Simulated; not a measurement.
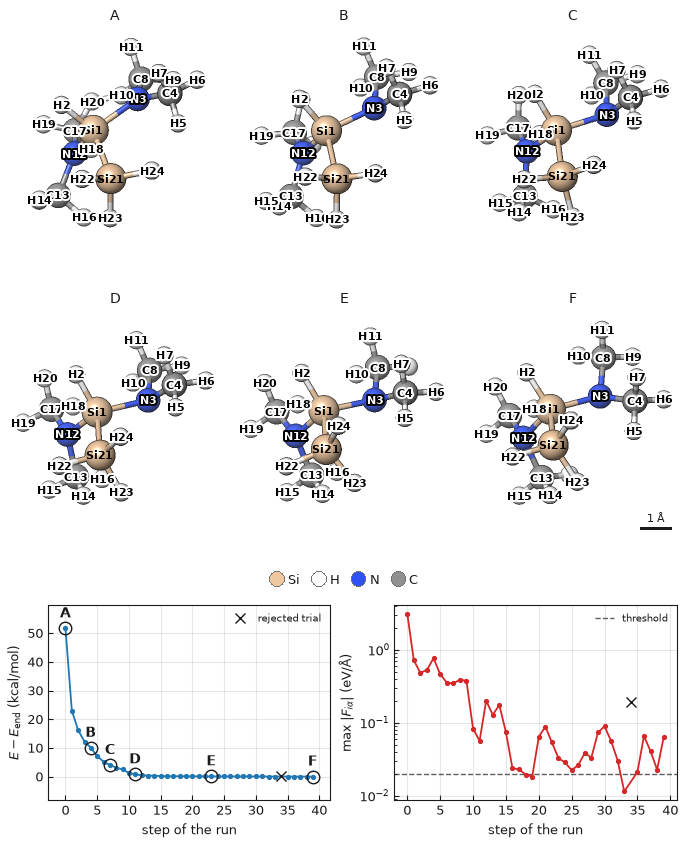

Frames of a relaxation of C4H16N2Si2, marked on the history of the run. Style: ball-and-stick. Shown from a free direction.

The run prepares the start of a later molecular dynamics calculation, from a guessed geometry.

Computed with an electronic-structure code, RKS PBE0/STO-3G. Set-up: no spin polarisation; force threshold 0.02 eV/Å; at most 40 steps.

> What happens along the run?

The relaxation stopped without meeting its thresholds, so the last structure isn't shown to be converged. It used up its limit of 40 steps. The energy falls by 51.6 kcal/mol in 38 accepted moves (39 points after the start). The largest force component goes from 3.1 to 0.063 eV/Å. The line search rejected the trial step at point 34 of the run, counted from 0. The forces were under the threshold at step 18 (counted from 0), but the run went on from there. The atom that moves furthest after the best rigid fit is H24 (1.90 Å). Largest moves by element: H 1.90 Å, C 0.94 Å, Si 0.82 Å, N 0.60 Å. Among the contacts that change: H10–H20 1.021 → 2.914 Å, Si1–N12 1.819 → 1.770 Å, Si1–N3 1.820 → 1.779 Å, Si1–Si21 2.218 → 2.256 Å. Bond angles that change, for instance: C13–N12–C17 120.0° → 110.1°, C4–N3–C8 120.0° → 110.6°, H2–Si1–N12 109.5° → 103.6°. Among other motions, groups turn about Si1–Si21 by about 55°. The run took 6.8 min on 1 thread of Intel(R) Xeon(R) Processor @ 2.70GHz, with other jobs on the host, peak memory 0.21 GiB. From step 0 to 4: H20 moves most (0.65 Å), energy −41.6 kcal/mol. From step 4 to 7: H24 moves most (0.59 Å), energy −6.01 kcal/mol. From step 7 to 11: H14 moves most (0.77 Å), energy −3.24 kcal/mol. From step 11 to 23: H24 moves most (0.52 Å), energy −0.69 kcal/mol. From step 23 to 39: H10 moves most (0.72 Å), energy −0.09 kcal/mol.

Limits of the set-up: STO-3G is a minimal basis, so the numbers are rough.
